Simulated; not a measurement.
# SnO (tin(ii) oxide) at 6 levels

Wanted: a comparison of 6 runs (HSE06/STO-3G, SVWN5/STO-3G, UPBE0/STO-3G, wB97M-V/STO-3G, wB97X/STO-3G, FCI/STO-3G) of SnO (tin(ii) oxide). 

The results are computed with an electronic-structure code.

53 further runs of the same task are left out: 19 that didn't finish, 34 set aside as unsound or not needed.

**1. The structure to begin with**

SnO: 2 atoms, total charge 0, spin state singlet. SMILES: `[O]=[Sn]`. The Sn2–O1 distance was set to 4.544 Å, away from the relaxed value.

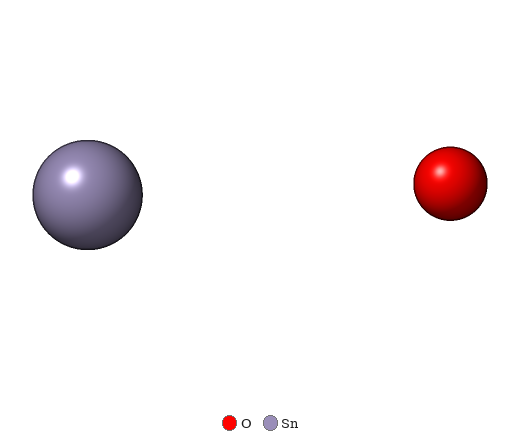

The structure, seen from a chosen angle (oxygen red, tin purple).

**2. The energy at HSE06/STO-3G (run 1)**

File in.yaml:

```yaml
basis:
  gaussian:
    orbitals: STO-3G
crystal:
  periodic: [false, false, false]
  atoms:
    - {symbol: O, position_ang: [-0.000000, 0.000000, -2.733640]}
    - {symbol: Sn, position_ang: [0.000000, -0.000000, 1.810660]}
hamiltonian:
  xc: hse06
accuracy: high
```

Launch:

```console
$ dft run in.yaml --threads 1 --pin off --max-ram 3480MiB --events-out events.jsonl --progress --plain --runs-dir runs
```

Standard output:

```text
Warning: RAYON_NUM_THREADS=1 ignored (pool sized by the plan → 1); use --threads N
Functional definition: HSE06
  name "HSE06"
  parameter a = 0.25
  parameter omega = 0.11/bohr
  exchange = pbe_x - a*pbe_x_sr(omega) + a*exact_x_sr(omega)
  correlation = pbe_c
522 factors; integrals over basis functions are off by at most 6.8e-9 eV
43 factors; integrals over basis functions are off by at most 8.4e-10 eV
mean field evaluation 1: about -164284.7224 eV, gradient 5.9e0 eV
mean field evaluation 2: about -164120.1331 eV, gradient 6.5e0 eV
mean field evaluation 4: about -164286.0155 eV, gradient 2.2e1 eV
mean field evaluation 8: about -164286.0120 eV, gradient 2.2e1 eV
mean field evaluation 16: about -164322.1859 eV, gradient 6.5e-2 eV
mean field evaluation 32: about -164322.1890 eV, gradient 9.8e-3 eV
mean field evaluation 64: about -164321.8651 eV, gradient 3.9e-3 eV
mean field evaluation 96: about -164322.1881 eV, gradient 1.9e-2 eV
mean field evaluation 128: about -164322.1880 eV, gradient 2.5e-2 eV
mean field evaluation 160: about -164322.1861 eV, gradient 1.2e-2 eV
mean field evaluation 192: about -164322.1744 eV, gradient 1.0e-1 eV
mean field -164322.18911445 eV, -6038.7290683759 hartree, gradient 1.2e-8 eV, S^2 0.000000; 10 other end points of the search recorded, 0 dependent functions left out
reference -164322.18911612 eV, -6038.7290684372 hartree; 29, 29 occupied and 3, 3 virtual orbitals, 522 factors
Total energy: -164322.18911612 eV, -6038.7290684372 hartree
```

Wall time 21 s (1 thread of Arm Neoverse V2, shared host); peak memory 0.11 GiB.

**3. A single-point energy at SVWN5/STO-3G (run 2)**

File in.yaml:

```yaml
crystal:
  periodic: [false, false, false]
  atoms:
    - {symbol: O, position_ang: [-0.000000, 0.000000, -2.733640]}
    - {symbol: Sn, position_ang: [0.000000, -0.000000, 1.810660]}
basis:
  gaussian: {orbitals: STO-3G}
hamiltonian: {xc: {name: SVWN5}}
accuracy: high
```

Launch:

```console
$ dft run in.yaml --threads 1 --pin off --max-ram 3480MiB --events-out events.jsonl --progress --plain --runs-dir runs
```

Standard output, shortened:

```text
Warning: RAYON_NUM_THREADS=1 ignored (pool sized by the plan → 1); use --threads N
Functional definition: SVWN5
  name "SVWN5"
[...]
522 factors; integrals over basis functions are off by at most 6.8e-9 eV
[...]
mean field -164161.31061540 eV, -6032.8168925831 hartree, gradient 2.0e-8 eV, S^2 0.000000; 11 other end points of the search recorded, 0 dependent functions left out
reference -164161.31061712 eV, -6032.8168926463 hartree; 29, 29 occupied and 3, 3 virtual orbitals, 522 factors
Total energy: -164161.31061712 eV, -6032.8168926463 hartree
```

Wall time 3.9 s (1 thread of Arm Neoverse V2, shared host).

Runs 3 to 5 aren't shown in full; the table further down has their settings and results.

**4. A single-point energy at FCI/STO-3G (run 6)**

File input.yaml:

```yaml
crystal:
  periodic: [false, false, false]
  atoms:
    - {symbol: O, position_ang: [-0.000000, 0.000000, -2.733640]}
    - {symbol: Sn, position_ang: [0.000000, -0.000000, 1.810660]}
basis:
  gaussian:
    orbitals: STO-3G
correlation:
  method: fci
  frozen_orbitals: {O: 1, Sn: 18}
accuracy: high
```

Launch:

```console
$ dft run input.yaml --threads 1 --pin off --max-ram 3480MiB --events-out events.jsonl --progress --plain --runs-dir runs
```

Standard output, shortened:

```text
Warning: RAYON_NUM_THREADS=1 ignored (pool sized by the plan → 1); use --threads N
Functional definition: HF
  name "HF"
[...]
522 factors; integrals over basis functions are off by at most 6.8e-9 eV
[...]
mean field -164269.58861694 eV, -6036.7960357461 hartree, gradient 2.6e-10 eV, S^2 0.000000; 23 other end points of the search recorded, 0 dependent functions left out; unrestricted orbitals would lower it
[...]
determinant -164269.58861694 eV, -6036.7960357461 hartree, with singles and doubles -164271.68956590 eV, -6036.8732441964 hartree
determinant -164269.57208864 eV, -6036.7954283423 hartree, with singles and doubles -164272.05168894 eV, -6036.8865519726 hartree
determinant -164269.56586320 eV, -6036.7951995617 hartree, with singles and doubles -164272.14873553 eV, -6036.8901183692 hartree
determinant -164269.55031938 eV, -6036.7946283367 hartree, with singles and doubles -164271.97714703 eV, -6036.8838126080 hartree
determinant -164269.54969945 eV, -6036.7946055547 hartree, with singles and doubles -164272.18810711 eV, -6036.8915652481 hartree
determinant -164269.58861694 eV, -6036.7960357461 hartree, with singles and doubles -164271.80422210 eV, -6036.8774577340 hartree
determinant -164269.57208864 eV, -6036.7954283423 hartree, with no singles and doubles
determinant -164269.56586320 eV, -6036.7951995617 hartree, with no singles and doubles
determinant -164269.55031938 eV, -6036.7946283367 hartree, with no singles and doubles
determinant -164269.54969945 eV, -6036.7946055547 hartree, with no singles and doubles
unrestricted determinant -164273.47276402 eV, -6036.9387755186 hartree, S^2 2.0000
19 core orbitals not correlated: weight in the atoms' cores, before any rotation towards them, 1.000 or more for the frozen orbitals, at most 0.000 for the correlated occupied ones
reference -164269.58861694 eV, -6036.7960357461 hartree; 10, 10 occupied and 3, 3 virtual orbitals, 522 factors
state -164275.79940336 eV, -6037.0242779374 hartree
Total energy: -164275.79940336 eV, -6037.0242779374 hartree
```

Run time: 9.3 s. Hardware: 1 thread of Arm Neoverse V2, shared host; peak memory 0.13 GiB.

**5. All runs side by side**

| run | level | frozen core orbitals | energy (Eh) | wall time |
| --- | --- | --- | --- | --- |
| 1 | HSE06/STO-3G | – | -6038.729068 | 21 s |
| 2 | SVWN5/STO-3G | – | -6032.816893 | 3.9 s |
| 3 | UPBE0/STO-3G | – | -6038.886972 | 31 s |
| 4 | wB97M-V/STO-3G | – | -6039.180957 | 65 s |
| 5 | wB97X/STO-3G | – | -6039.203716 | 16 s |
| 6 | FCI/STO-3G | 19 | -6037.024278 | 9.3 s |

**6. What came out**

| quantity | value |
| --- | --- |
| run 6: total energy | -6037.02428 Eh |
| run 6: correlation energy (19 core orbitals frozen) | -228.2 mEh |

**Reading.** Totals of different functionals can't be ranked against each other. In runs 1, 2, 3, 4, 5, 6 the basis is minimal, so the values are rough. In runs 1, 2, 4, 5 a closed-shell determinant meets a far-stretched bond, which it describes badly. In runs 1, 2, 3, 4, 5, 6 relativity is left out where basis or elements ask for it. Spin contamination of the reference: run 3 ⟨S²⟩ = 2.00. Where it is this large, the reference is a mixture of spin states, and values that rest on it are in doubt. All runs together took 2.4 min, the longest 65 s.
